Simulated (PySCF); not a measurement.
**What a change does: NMR shielding calculation on C₄H₁₄OSi₂**

System: C₄H₁₄OSi₂, SMILES C[SiH](C)O[SiH](C)C.
Method of run A: GIAO PBE0/def2-SVP NMR shielding, non-relativistic, gas phase (PySCF 2.14.0).

The geometry comes from this level: PBE0-D3(BJ)/def2-SVP. Text and figures count atoms from 1; the logs count them from 0 in places.

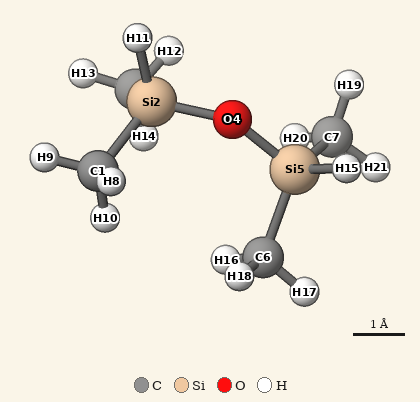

Fig. 1: The structure as given in the input (ball-and-stick view, seen at a tilt; atoms are numbered from 1 in the order of the input).

**Input, run A**
```
{"job": {"kind": "nmr", "xc": "PBE0", "basis": "def2-SVP", "pop": true}, "charge": 0, "multiplicity": 1}
C      1.846485     1.588008     1.035855
Si     1.180106    -0.146184     1.276449
C      1.912399    -1.320466     0.011608
O     -0.477889    -0.141122     1.142223
Si    -1.737893     0.029523     0.069643
C     -1.362370     1.405048    -1.148854
C     -2.019501    -1.588165    -0.829498
H      1.351172     2.295501     1.718753
H      2.929258     1.623869     1.236487
H      1.680557     1.936749     0.004190
H      1.505169    -0.622655     2.655136
H      1.478151    -2.327253     0.112805
H      3.003701    -1.407508     0.135169
H      1.717275    -0.966327    -1.013773
H     -2.950319     0.383159     0.868999
H     -0.483458     1.157098    -1.765987
H     -2.213207     1.571885    -1.828633
H     -1.155944     2.351939    -0.626163
H     -2.204684    -2.406220    -0.116436
H     -1.139037    -1.857356    -1.434737
H     -2.888083    -1.520531    -1.503866
```

The first line tells a small driver script what to run in PySCF; the rest is the geometry in Å.

Hardware: 1 CPU thread, shared host.

**Output (run A)**
```
coarse grid: 17360 points
cycle   1  E = -814.0472964610  dE =  2.127e-01  |g| = 8.435e-01  |ddm| = 4.245e+00
cycle   2  E = -813.8774537237  dE =  1.698e-01  |g| = 1.248e+00  |ddm| = 2.074e+00
cycle   3  E = -814.1946812453  dE = -3.172e-01  |g| = 1.787e-01  |ddm| = 1.437e+00
cycle   4  E = -814.2016600349  dE = -6.979e-03  |g| = 3.195e-02  |ddm| = 1.783e-01
cycle   5  E = -814.2019239587  dE = -2.639e-04  |g| = 5.269e-03  |ddm| = 3.711e-02
cycle   6  E = -814.2019326166  dE = -8.658e-06  |g| = 8.320e-04  |ddm| = 8.740e-03
final grid: 155104 points
cycle   7  E = -814.3111627588  dE = -2.391e-05  |g| = 1.043e-02  |ddm| = 2.992e-02
cycle   8  E = -814.3111385894  dE =  2.417e-05  |g| = 1.498e-02  |ddm| = 2.064e-02
cycle   9  E = -814.3111876132  dE = -4.902e-05  |g| = 1.726e-03  |ddm| = 1.286e-02
cycle  10  E = -814.3111882500  dE = -6.368e-07  |g| = 7.859e-05  |ddm| = 1.642e-03
cycle  11  E = -814.3111882519  dE = -1.942e-09  |g| = 3.268e-05  |ddm| = 1.729e-04
cycle  12  E = -814.3111882523  dE = -3.556e-10  |g| = 4.258e-06  |ddm| = 4.859e-05
converged SCF energy = -814.3111882523

GIAO shielding tensors (ppm)
atom      isotropic    diamagn.    paramagn.     s11        s22        s33       span
  0 C      191.615     251.072     -59.456    182.287    194.622    197.937     15.650
  1 Si     415.184     882.688    -467.505    379.566    420.977    445.008     65.442
  2 C      191.306     251.717     -60.411    182.183    194.299    197.436     15.253
  3 O      282.769     398.534    -115.765    240.172    302.963    305.170     64.998
  4 Si     415.413     882.812    -467.399    379.557    421.313    445.369     65.812
  5 C      191.189     251.928     -60.739    181.831    194.655    197.082     15.251
  6 C      191.768     250.931     -59.163    182.287    194.679    198.339     16.052
  7 H       30.961      30.730       0.231     27.010     28.673     37.200     10.190
  8 H       31.492      29.252       2.240     27.195     28.505     38.778     11.583
  9 H       31.238      33.928      -2.690     27.542     30.250     35.923      8.380
 10 H       26.282      30.024      -3.742     23.069     24.064     31.714      8.646
 11 H       30.986      32.070      -1.084     26.743     29.356     36.857     10.114
 12 H       31.457      29.858       1.599     27.084     28.493     38.792     11.708
 13 H       31.281      34.669      -3.387     28.120     29.997     35.727      7.606
 14 H       26.271      30.072      -3.800     23.078     24.058     31.678      8.600
 15 H       31.280      34.827      -3.547     28.181     29.985     35.673      7.492
 16 H       31.464      30.015       1.450     27.051     28.541     38.800     11.749
 17 H       31.000      32.354      -1.355     26.669     29.557     36.772     10.103
 18 H       30.933      30.400       0.533     27.014     28.451     37.333     10.319
 19 H       31.257      33.798      -2.541     27.486     30.258     36.028      8.542
 20 H       31.513      29.275       2.238     27.176     28.640     38.722     11.545
```

The input of run B differs as follows (lines with − go, lines with + come):
```diff
-"basis": "def2-SVP"
+"basis": "def2-TZVP"
```

How does run B compare with run A?

The total energy of run B is 299.4 kcal/mol lower, which measures the change of settings and not a stability. The HOMO goes from −7.88 to −7.97 eV. The LUMO goes from 1.28 to 0.79 eV. The dipole moment goes from 1.68 to 1.56 D. Of all shieldings, the largest change is that of Si5, by −83.8 ppm. The SCF takes 14 iterations against 12. The basis functions go from 176 to 313.

**Output (run B)**
```
coarse grid: 17360 points
cycle   1  E = -814.6282548814  dE =  2.313e-01  |g| = 9.275e-01  |ddm| = 3.136e+00
cycle   2  E = -814.4156246725  dE =  2.126e-01  |g| = 1.395e+00  |ddm| = 1.672e+00
cycle   3  E = -814.7917855282  dE = -3.762e-01  |g| = 2.114e-01  |ddm| = 1.241e+00
cycle   4  E = -814.8006796226  dE = -8.894e-03  |g| = 4.216e-02  |ddm| = 1.412e-01
cycle   5  E = -814.8010954782  dE = -4.159e-04  |g| = 7.664e-03  |ddm| = 3.268e-02
cycle   6  E = -814.8011095378  dE = -1.406e-05  |g| = 1.486e-03  |ddm| = 8.910e-03
cycle   7  E = -814.8011101393  dE = -6.015e-07  |g| = 3.088e-04  |ddm| = 1.588e-03
final grid: 155104 points
cycle   8  E = -814.7882358030  dE = -6.994e-05  |g| = 1.035e-02  |ddm| = 5.742e-02
cycle   9  E = -814.7882144892  dE =  2.131e-05  |g| = 1.459e-02  |ddm| = 1.408e-02
cycle  10  E = -814.7882583914  dE = -4.390e-05  |g| = 1.936e-03  |ddm| = 8.379e-03
cycle  11  E = -814.7882590723  dE = -6.810e-07  |g| = 1.743e-04  |ddm| = 1.179e-03
cycle  12  E = -814.7882590798  dE = -7.417e-09  |g| = 6.016e-05  |ddm| = 2.211e-04
cycle  13  E = -814.7882590808  dE = -1.003e-09  |g| = 9.343e-06  |ddm| = 6.285e-05
cycle  14  E = -814.7882590808  dE = -2.137e-11  |g| = 2.232e-06  |ddm| = 1.095e-05
converged SCF energy = -814.7882590808

GIAO shielding tensors (ppm)
atom      isotropic    diamagn.    paramagn.     s11        s22        s33       span
  0 C      184.545     248.138     -63.593    174.820    187.496    191.319     16.499
  1 Si     331.639     878.261    -546.622    289.511    335.409    369.996     80.485
  2 C      184.376     249.072     -64.696    174.791    187.517    190.820     16.029
  3 O      257.376     382.778    -125.402    227.643    271.358    273.125     45.482
  4 Si     331.588     878.219    -546.631    289.322    335.503    369.940     80.618
  5 C      184.228     249.460     -65.233    174.445    187.936    190.303     15.858
  6 C      184.726     247.879     -63.153    174.826    187.613    191.739     16.913
  7 H       31.089      30.335       0.754     27.429     28.977     36.862      9.433
  8 H       31.557      29.483       2.075     27.512     28.720     38.440     10.927
  9 H       31.330      32.059      -0.730     27.925     30.482     35.582      7.657
 10 H       26.164      30.625      -4.461     23.250     24.114     31.129      7.879
 11 H       31.096      31.267      -0.171     27.158     29.628     36.503      9.344
 12 H       31.498      29.969       1.529     27.375     28.680     38.439     11.064
 13 H       31.341      32.763      -1.422     28.473     30.220     35.330      6.857
 14 H       26.154      30.647      -4.493     23.258     24.105     31.100      7.841
 15 H       31.337      32.947      -1.610     28.532     30.201     35.277      6.744
 16 H       31.501      30.095       1.405     27.338     28.724     38.441     11.103
 17 H       31.102      31.512      -0.410     27.081     29.819     36.405      9.324
 18 H       31.070      30.090       0.981     27.436     28.769     37.005      9.569
 19 H       31.356      31.932      -0.576     27.878     30.492     35.698      7.820
 20 H       31.581      29.461       2.120     27.486     28.862     38.397     10.912
```

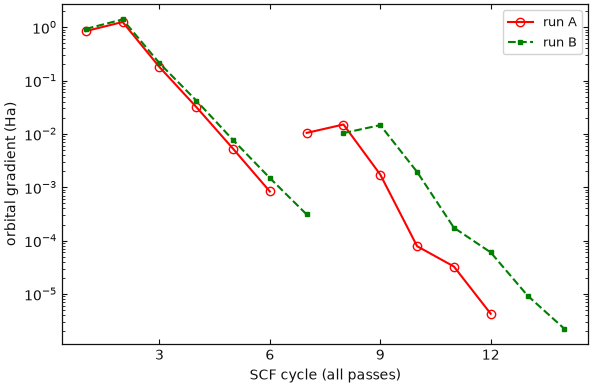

Fig. 2: Convergence of the two runs: orbital gradient against the SCF cycle. A break in a curve parts two SCF passes (coarse and final grid). Run A takes 12 cycles in all, and run B takes 14.

**The two runs side by side**

| quantity | run A | run B |
| --- | --- | --- |
| outcome | converged | converged |
| total energy (hartree) | −814.311188 | −814.788259 |
| HOMO (eV) | −7.88 | −7.97 |
| LUMO (eV) | 1.28 | 0.79 |
| dipole moment (D) | 1.68 | 1.56 |
| shielding of C1 (ppm) | 191.6 | 184.5 |
| shielding of Si2 (ppm) | 415.2 | 331.6 |
| shielding of C3 (ppm) | 191.3 | 184.4 |
| shielding of O4 (ppm) | 282.8 | 257.4 |
| shielding of Si5 (ppm) | 415.4 | 331.6 |
| shielding of C6 (ppm) | 191.2 | 184.2 |
| shielding of C7 (ppm) | 191.8 | 184.7 |
| SCF iterations | 12 | 14 |
| basis functions | 176 | 313 |
| wall time (shared host) | 38 s | 1.8 min |
